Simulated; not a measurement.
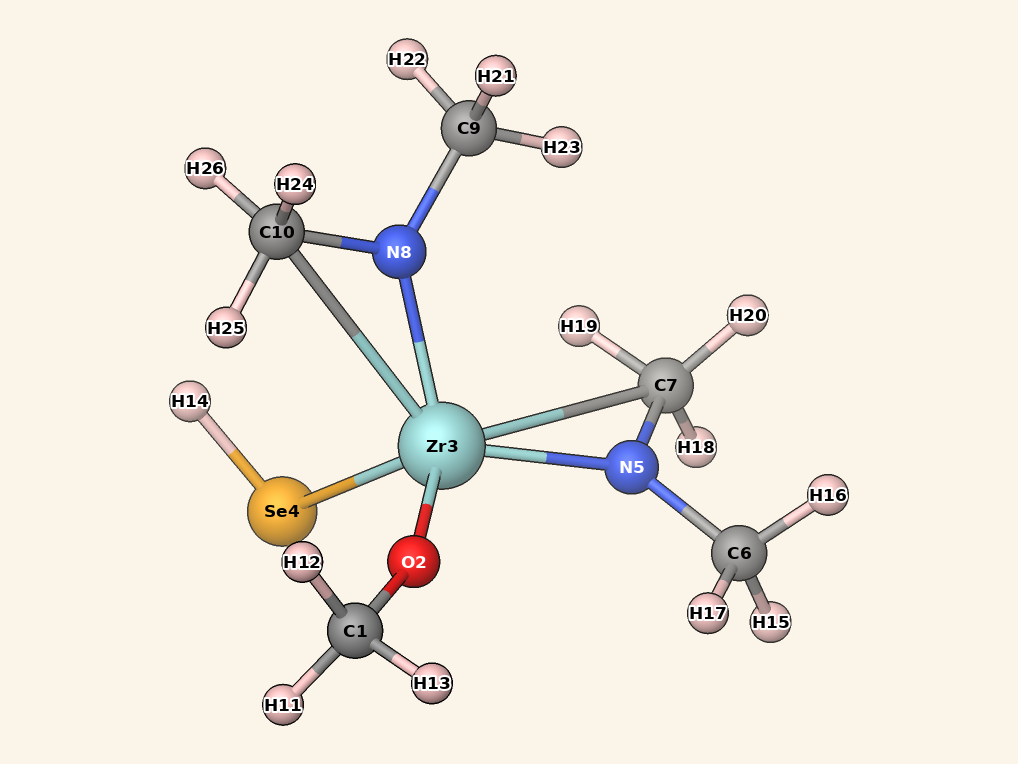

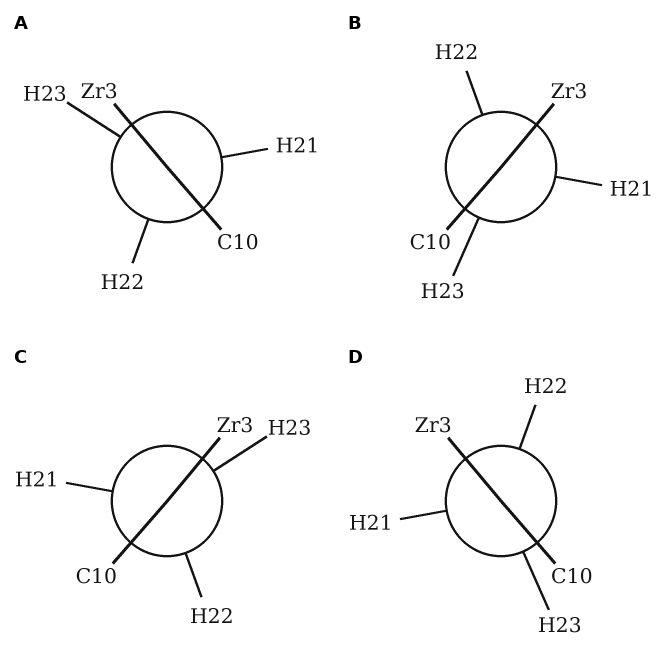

Atoms fade into the background with distance from the viewer. Bonds that would overlap in a projection are set slightly apart. The species is neutral and a spin singlet. Computed geometry: PBE0-D4/def2-TZVP optimisation. No frequency run is at hand to confirm it as a minimum.

### Which Newman projection shows the view along N8–C9, with N8 in front?

C. The torsion angle Zr3–N8–C9–H21 is −120°, anticlinal.

The PBE0-D4/def2-TZVP relaxation behind this (26 atoms in its input) took 5.2 min of wall time on one NVIDIA H100 GPU, with 11 threads (processor not recorded). The program was a development build.
